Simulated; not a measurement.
**AlH5N2O···HF: density, localisation and related maps**

```tsv
atom	x (Å)	y (Å)	z (Å)
Al	-0.0699	-0.3986	-0.1505
O	1.7318	-0.2537	-0.3133
N	-0.9581	0.0806	-1.5948
N	-0.8117	-1.1175	1.2859
H	1.5768	1.9248	0.2581
F	0.9063	2.4034	0.6543
H	2.2667	-0.6071	0.4033
H	-1.9571	-0.0223	-1.7343
H	-0.5554	0.5835	-2.3785
H	-0.3228	-1.5060	2.0849
H	-1.8067	-1.0873	1.4850
```

Not at a stationary point (largest force 1.8 eV/Å).

Level of theory: RKS r2SCAN-D4/def2-SVP.

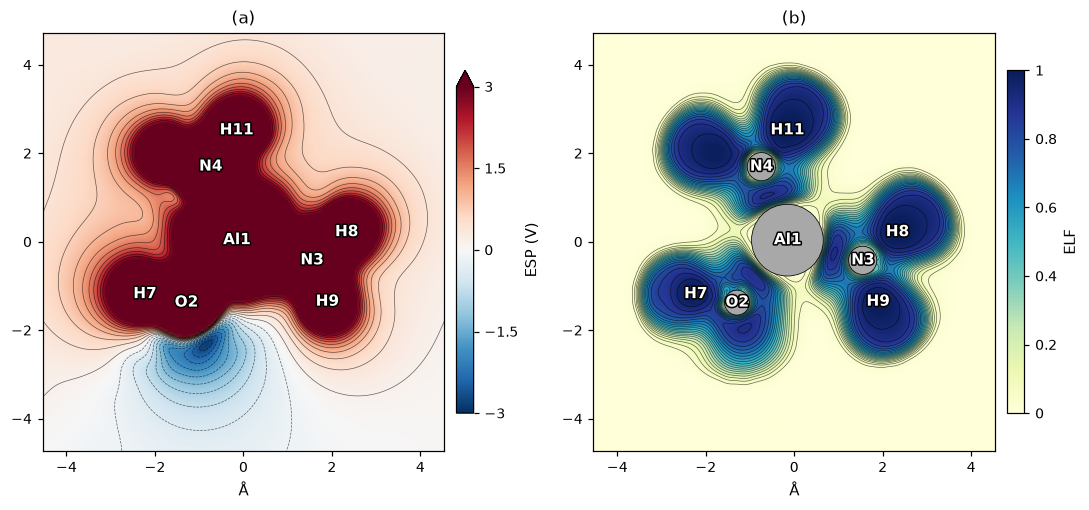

Figure 1. (a) electrostatic potential; (b) electron localisation function on the plane of atoms O2, Al1 and N3. Grey discs cover the atomic cores in the ELF map.

**Read the bonding off the picture.**

- Atoms in the plane: Al, O, N and H.
- Al–N (1.76 Å): the ELF peaks at about 0.90 in the valence shell of N, 0.7 Å from its nucleus, and is about 0.60 at the midpoint.
- Al–O (1.81 Å): the ELF peaks at about 0.90 in the valence shell of O, 0.7 Å from its nucleus, and is about 0.40 at the midpoint.
- O–H (0.96 Å): the ELF climbs to about 1 towards the hydrogen, as it does in any bond to H (a covalent bond by its length).
- N–H (1.01 Å): the ELF climbs to about 1 towards the hydrogen; an ordinary covalent bond to hydrogen.
- The ELF also peaks beside O2, away from the bonds: lone-pair regions.
- Outside the dense part of the complex the potential is most negative (−2.7 V) near O2.

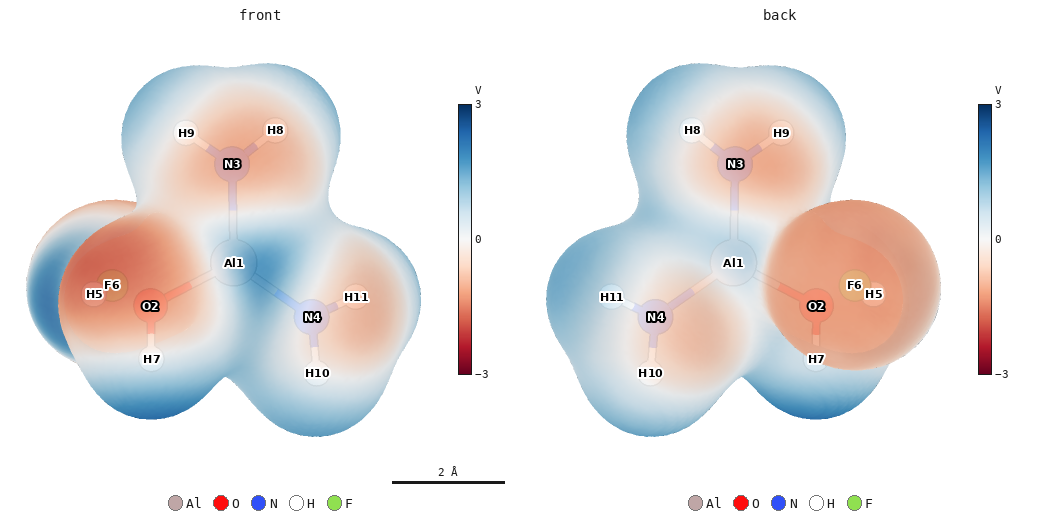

Figure 2. The electrostatic potential painted on the density surface at 0.002 e/bohr³, seen from the front and from behind; red is negative and blue positive.

**Describe the electrostatic potential map.**

The most negative region (about −1.7 V) lies over O2, the most positive (about +2.1 V) over H5 and H7. O2 is a likely acceptor of a hydrogen bond.

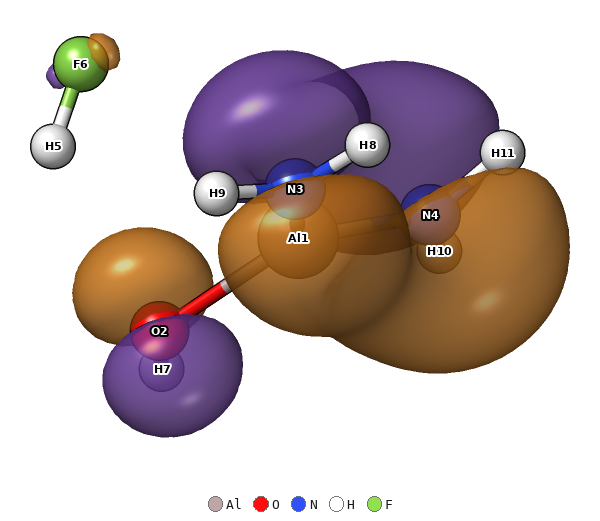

Figure 3. The HOMO−1 at ±0.08 Å⁻³ᐟ² (orange and purple are the two phases), seen from one side.

**Describe this orbital and give its energy.**

Its weight (Hirshfeld) is mainly on N4 (about 45 %), N3 (about 20 %), Al1 (about 15 %) and O2 (about 10 %); largely a combination of lone pairs on N4, N3 and O2. Its energy is −6.10 eV.

The r2SCAN-D4/def2-SVP relaxation behind this (11 atoms in its input) took 31 s of wall time on 4 threads of Arm Neoverse N1, with a peak memory of 0.19 GiB. Launch command: `dft run input.yaml --threads 4 --pin off --max-ram 5120MiB --backend cpu --events-out ev --progress --plain --runs-dir out`. The host was shared, so the time is rough. The program was a development build.
